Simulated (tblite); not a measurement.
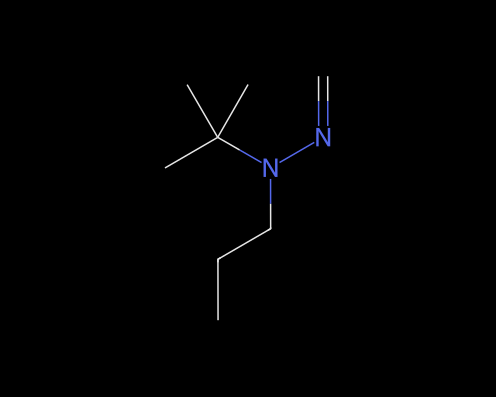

Structural formula above. The geometry was computed by an optimisation with GFN2-xTB. A GFN2-xTB frequency run at this geometry shows a minimum.

What does the molecule look like in three dimensions?

Formula C₈H₁₈N₂. Its SMILES string is `C=NN(CCC)C(C)(C)C`. It has no ring. Among its groups: imine. This geometry has C1 symmetry. Coordination: 1 C trigonal planar; 1 N bent; 1 N trigonal planar; 7 C tetrahedral.

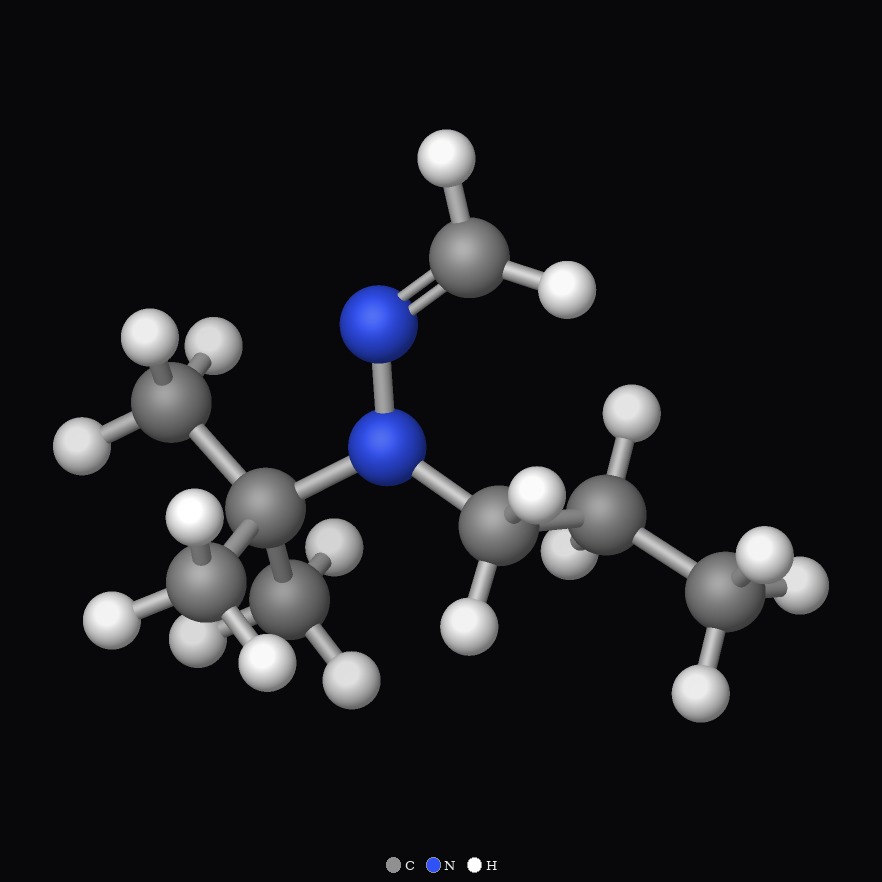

The GFN2-xTB harmonic vibrations run behind this (28 atoms in its input) took 1.4 s of wall time on one thread of AMD EPYC 9R45, with a peak memory of 0.18 GiB. The host was shared with other jobs, which can slow a run.
